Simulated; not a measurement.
# Geometry relaxation, with input and output: GeBH3Cl

GeBH3Cl, multiplicity 2, computed with B3LYP/def2-SVP, UKS.

Figures and captions count atoms from 1; the log counts them from 0 in places.

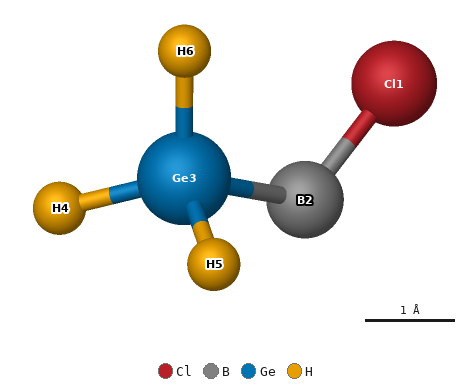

Fig. 1: The starting structure (ball-and-stick view, seen at a tilt; atoms are numbered from 1 in the order of the input). Sticks mark near contacts. Bond lengths as drawn: B–Cl 1.74 Å, B–Ge 2.07 Å and Ge–H 1.54 Å.

The input:
```yaml
crystal:
  periodic: [false, false, false]
  atoms:
    - {symbol: Cl, position_ang: [1.749500, -1.428200, 1.208700]}
    - {symbol: B, position_ang: [0.206400, -1.021900, 0.511500]}
    - {symbol: Ge, position_ang: [-0.123100, 0.798500, -0.412200]}
    - {symbol: H, position_ang: [-0.556200, 0.560600, -1.868300]}
    - {symbol: H, position_ang: [-1.266100, 1.534300, 0.306700]}
    - {symbol: H, position_ang: [1.133300, 1.680500, -0.396700]}
basis:
  gaussian:
    orbitals: def2-SVP
magnetization:
  spin_polarized: true
  initial_magnetization: 1
hamiltonian:
  xc: {name: B3LYP}
relax: {}
```

Machine: 1 thread of Intel Xeon @ 2.50GHz (Skylake/Cascade Lake), 12 GiB of memory available, shared host.

Command:
```bash
dft run run.yaml --threads 1 --pin off --max-ram 3480MiB --events-out events.jsonl --progress --plain --runs-dir runs
```

Output:
```
The last accepted step is kept in runs//last_step.txt (removed where the run ends without a failure and the disk answers)
Functional definition: B3LYP
  name "B3LYP"
  parameter a0 = 0.2
  parameter ax = 0.72
  parameter ac = 0.81
  exchange = (1 - a0 - ax)*slater_x + ax*b88_x + a0*exact_x
  correlation = (1 - ac)*vwn_rpa_c + ac*lyp_c
842 factors; integrals over basis functions are off by at most 3.1e-4 eV
mean field evaluation 1: about -69753.9716 eV, gradient 1.3e1 eV
mean field evaluation 2: about -69754.2084 eV, gradient 1.2e1 eV
mean field evaluation 4: about -69754.7026 eV, gradient 7.9e-1 eV
mean field evaluation 8: about -69754.7239 eV, gradient 2.1e-2 eV
mean field evaluation 16: about -69754.7239 eV, gradient 3.4e-5 eV
mean field -69754.72386409 eV, -2563.4388205554 hartree, gradient 3.4e-5 eV, S^2 0.752497; 2 other end points of the search recorded, 0 dependent functions left out
the calculation of the forces begins
reference -69754.72410520 eV, -2563.4388294159 hartree; 29, 28 occupied and 50, 51 virtual orbitals, 842 factors
relax step   1: F+E_penalty+E_count = -69754.72386409 eV  Δ(F+E_penalty+E_count) = +0.000e0 eV  max|allowed force component| = 3.792e-1 eV/Å  Δτ_max = 0.0000 Å  (40 SCF iters, accepted)
these checks for a lower state are left out or cut short: starts, cluster_reference, orbital_swaps, neighbouring_geometries, increment
842 factors; integrals over basis functions are off by at most 3.3e-4 eV
mean field -69754.74003266 eV, -2563.4394147391 hartree, gradient 9.2e-6 eV, S^2 0.752597; 0 other end points of the search recorded, 0 dependent functions left out
the calculation of the forces begins
reference -69754.74027293 eV, -2563.4394235691 hartree; 29, 28 occupied and 50, 51 virtual orbitals, 842 factors
relax step   2: F+E_penalty+E_count = -69754.74003266 eV  Δ(F+E_penalty+E_count) = -1.617e-2 eV  max|allowed force component| = 3.853e-1 eV/Å  Δτ_max = 0.1419 Å  (33 SCF iters, accepted)
these checks for a lower state are left out or cut short: starts, cluster_reference, orbital_swaps, neighbouring_geometries, increment
842 factors; integrals over basis functions are off by at most 3.4e-4 eV
mean field evaluation 32: about -69754.7498 eV, gradient 2.2e-4 eV
mean field -69754.74983554 eV, -2563.4397749886 hartree, gradient 1.2e-5 eV, S^2 0.752601; 0 other end points of the search recorded, 0 dependent functions left out
the calculation of the forces begins
reference -69754.75007589 eV, -2563.4397838211 hartree; 29, 28 occupied and 50, 51 virtual orbitals, 842 factors
relax step   3: F+E_penalty+E_count = -69754.74983554 eV  Δ(F+E_penalty+E_count) = -9.803e-3 eV  max|allowed force component| = 2.643e-1 eV/Å  Δτ_max = 0.0431 Å  (35 SCF iters, accepted)
these checks for a lower state are left out or cut short: starts, cluster_reference, orbital_swaps, neighbouring_geometries, increment
842 factors; integrals over basis functions are off by at most 3.4e-4 eV
mean field -69754.75039306 eV, -2563.4397954771 hartree, gradient 1.4e-5 eV, S^2 0.752646; 0 other end points of the search recorded, 0 dependent functions left out
the calculation of the forces begins
reference -69754.75063303 eV, -2563.4398042956 hartree; 29, 28 occupied and 50, 51 virtual orbitals, 842 factors
relax step   4: F+E_penalty+E_count = -69754.75039306 eV  Δ(F+E_penalty+E_count) = -5.575e-4 eV  max|allowed force component| = 1.762e-1 eV/Å  Δτ_max = 0.0270 Å  (34 SCF iters, accepted)
these checks for a lower state are left out or cut short: starts, cluster_reference, orbital_swaps, neighbouring_geometries, increment
842 factors; integrals over basis functions are off by at most 3.4e-4 eV
mean field -69754.75261995 eV, -2563.4398773136 hartree, gradient 1.2e-5 eV, S^2 0.752620; 0 other end points of the search recorded, 0 dependent functions left out
the calculation of the forces begins
reference -69754.75286022 eV, -2563.4398861434 hartree; 29, 28 occupied and 50, 51 virtual orbitals, 842 factors
relax step   5: F+E_penalty+E_count = -69754.75261995 eV  Δ(F+E_penalty+E_count) = -2.227e-3 eV  max|allowed force component| = 3.405e-2 eV/Å  Δτ_max = 0.0153 Å  (37 SCF iters, accepted)
these checks for a lower state are left out or cut short: starts, cluster_reference, orbital_swaps, neighbouring_geometries, increment
842 factors; integrals over basis functions are off by at most 3.4e-4 eV
mean field -69754.75267837 eV, -2563.4398794604 hartree, gradient 1.4e-5 eV, S^2 0.752625; 0 other end points of the search recorded, 0 dependent functions left out
the calculation of the forces begins
reference -69754.75291864 eV, -2563.4398882902 hartree; 29, 28 occupied and 50, 51 virtual orbitals, 842 factors
relax step   6: F+E_penalty+E_count = -69754.75267837 eV  Δ(F+E_penalty+E_count) = -5.842e-5 eV  max|allowed force component| = 3.066e-3 eV/Å  Δτ_max = 0.0017 Å  (29 SCF iters, accepted)
842 factors; integrals over basis functions are off by at most 3.4e-4 eV
mean field evaluation 64: about -69754.7527 eV, gradient 2.2e-2 eV
```

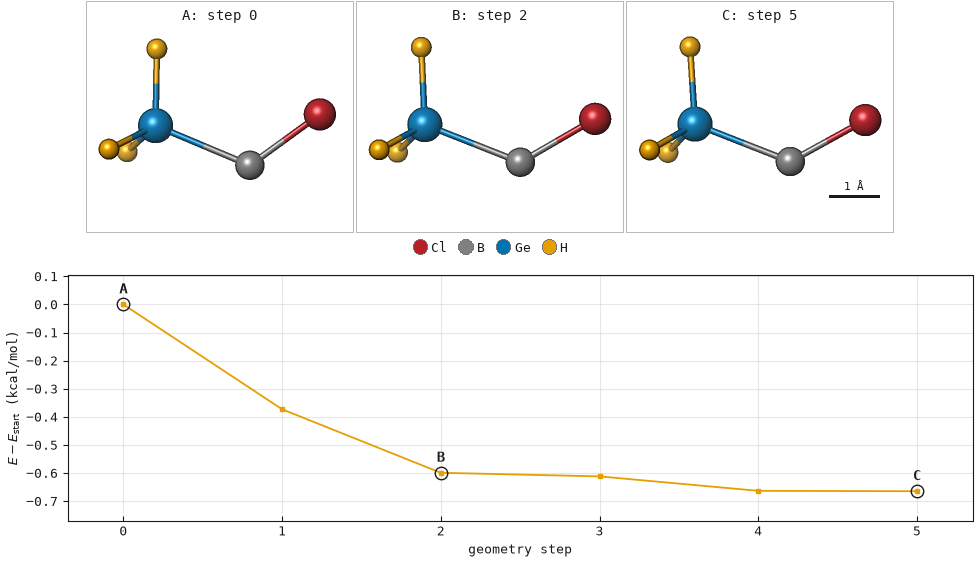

Fig. 2: Frames of the relaxation (ball-and-stick view, seen at a tilt) above the curves, on which the letters mark them (the first geometry is step 0 here and step 1 in the log).

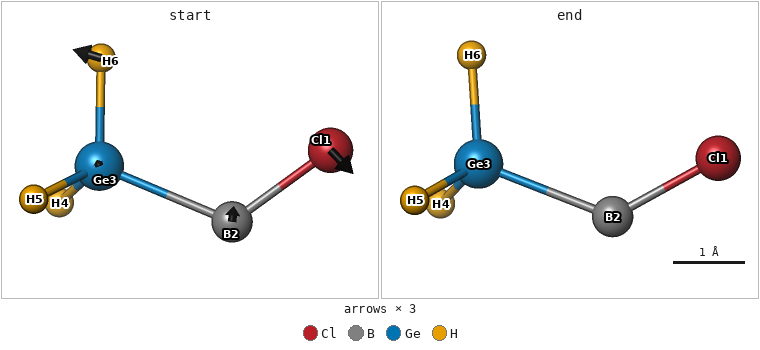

Fig. 3: Before (left) and after (right) the relaxation, at one scale (ball-and-stick view, seen at a tilt). The black arrows give the displacements, magnified 3 times. The energy falls by 0.66 kcal/mol in 5 geometry steps. Largest force component: 0.38 eV/Å at the start, 0.0031 eV/Å at the end. The atom that moves furthest after the best rigid fit is Cl1 (0.16 Å). Largest moves by element: Cl 0.16 Å, H 0.14 Å, B 0.08 Å, Ge 0.03 Å. Distances before and after: Ge3–H6 1.535 → 1.550 Å, Cl1–B2 1.741 → 1.728 Å, Ge3–H4 1.538 → 1.544 Å. Among the angles that change: Cl1–B2–Ge3 121.7° → 130.1°, B2–Ge3–H6 111.8° → 115.1°. (Atoms are counted from 1 in the order of the input.)

```
mean field -69754.75267837 eV, -2563.4398794604 hartree, gradient 1.4e-5 eV, S^2 0.752625; 3 other end points of the search recorded, 0 dependent functions left out
the calculation of the forces begins
reference -69754.75291864 eV, -2563.4398882902 hartree; 29, 28 occupied and 50, 51 virtual orbitals, 842 factors
Total energy: -69754.75291864 eV, -2563.4398882902 hartree
Atom 0 at     1.714609    -1.573747     1.261153 Å, force    -0.000487     0.000466    -0.000456 eV/Å
Atom 1 at     0.271421    -0.983317     0.517162 Å, force     0.000562    -0.000548     0.000307 eV/Å
Atom 2 at    -0.104641     0.824639    -0.417621 Å, force     0.002409     0.001549     0.000282 eV/Å
Atom 3 at    -0.560565     0.537815    -1.864426 Å, force     0.000113     0.000512     0.000659 eV/Å
Atom 4 at    -1.273538     1.515819     0.316885 Å, force     0.000468     0.000247    -0.000842 eV/Å
Atom 5 at     1.096515     1.802591    -0.463453 Å, force    -0.003066    -0.002226     0.000050 eV/Å
Dipole moment:     0.104139     0.042449     0.015421 e Å
```

Trajectory as extended XYZ (Å, eV, eV/Å), 6 frames, from step=1 to step=6:
```
6
Properties=species:S:1:pos:R:3:forces:R:3 step=1 energy=-69754.72386
Cl    1.7495   -1.4282    1.2087   -0.2050  -0.1421  -0.0049
B     0.2064   -1.0219    0.5115    0.3792   0.0280   0.1145
Ge   -0.1231    0.7985   -0.4122   -0.2214  -0.1028  -0.0275
H    -0.5562    0.5606   -1.8683   -0.0279   0.0040  -0.1029
H    -1.2661    1.5343    0.3067   -0.0736   0.0663   0.0381
H     1.1333    1.6805   -0.3967    0.1486   0.1466  -0.0173
6
Properties=species:S:1:pos:R:3:forces:R:3 step=2 energy=-69754.74003
Cl    1.7521   -1.5573    1.2674   -0.3853   0.1983  -0.2174
B     0.2767   -0.9898    0.5207    0.2259  -0.1584   0.1463
Ge   -0.1313    0.8168   -0.4232    0.1332  -0.0427   0.0639
H    -0.5754    0.5692   -1.8802    0.0108  -0.0557   0.0164
H    -1.2861    1.5439    0.2974    0.0046  -0.0464   0.0343
H     1.1078    1.7410   -0.4325    0.0107   0.1048  -0.0435
6
Properties=species:S:1:pos:R:3:forces:R:3 step=3 energy=-69754.74984
Cl    1.7314   -1.5563    1.2601   -0.2643   0.0890  -0.1282
B     0.2605   -0.9930    0.5167    0.2493  -0.0491   0.1055
Ge   -0.1137    0.8214   -0.4194    0.0320  -0.0417   0.0290
H    -0.5620    0.5471   -1.8703   -0.0086  -0.0070  -0.0017
H    -1.2749    1.5253    0.3139   -0.0097  -0.0056   0.0014
H     1.1025    1.7794   -0.4513    0.0013   0.0144  -0.0060
6
Properties=species:S:1:pos:R:3:forces:R:3 step=4 energy=-69754.75039
Cl    1.7096   -1.5683    1.2570    0.0625  -0.0217   0.0304
B     0.2739   -0.9700    0.5123   -0.0375  -0.1762   0.0658
Ge   -0.1038    0.8198   -0.4153   -0.0371   0.1729  -0.0884
H    -0.5615    0.5356   -1.8622    0.0063   0.0003   0.0011
H    -1.2737    1.5123    0.3168    0.0062   0.0015   0.0016
H     1.0993    1.7944   -0.4589   -0.0004   0.0231  -0.0105
6
Properties=species:S:1:pos:R:3:forces:R:3 step=5 energy=-69754.75262
Cl    1.7141   -1.5749    1.2620    0.0234  -0.0076   0.0110
B     0.2726   -0.9844    0.5174   -0.0294   0.0308  -0.0231
Ge   -0.1047    0.8256   -0.4181    0.0055  -0.0341   0.0169
H    -0.5604    0.5381   -1.8642   -0.0034  -0.0008  -0.0075
H    -1.2730    1.5159    0.3169   -0.0069   0.0035   0.0030
H     1.0952    1.8034   -0.4643    0.0107   0.0081  -0.0002
6
Properties=species:S:1:pos:R:3:forces:R:3 step=6 energy=-69754.75268
Cl    1.7146   -1.5737    1.2612   -0.0005   0.0005  -0.0005
B     0.2714   -0.9833    0.5172    0.0006  -0.0005   0.0003
Ge   -0.1046    0.8246   -0.4176    0.0024   0.0015   0.0003
H    -0.5606    0.5378   -1.8644    0.0001   0.0005   0.0007
H    -1.2735    1.5158    0.3169    0.0005   0.0002  -0.0008
H     1.0965    1.8026   -0.4635   -0.0031  -0.0022   0.0001
```

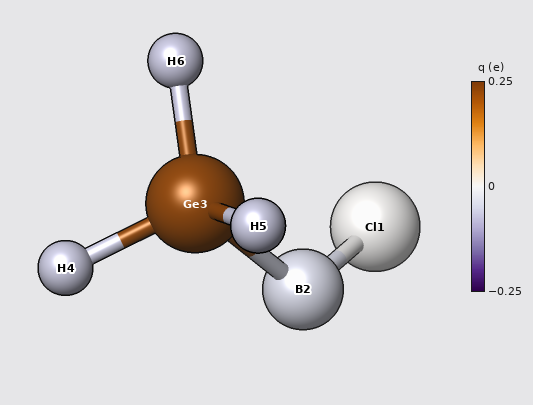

Fig. 4: Mulliken charges, as the colour of each atom (ball-and-stick view, seen at a tilt; atoms are numbered from 1 in the order of the input). By element: Cl 0.00, B −0.04, Ge +0.24 and H −0.07 to −0.06 e.

Key numbers:

```json
{"quantity": "outcome", "value": "converged"}
{"quantity": "total energy", "value": "−2563.439888 hartree"}
{"quantity": "basis functions", "value": "79"}
{"quantity": "largest force", "value": "0.004 eV/Å"}
{"quantity": "⟨S²⟩", "value": "0.753"}
{"quantity": "SCF solution under orbital rotations", "value": "stable"}
{"quantity": "dipole moment", "value": "0.55 D"}
{"quantity": "wall time", "value": "51 s"}
{"quantity": "peak memory", "value": "0.24 GiB"}
```
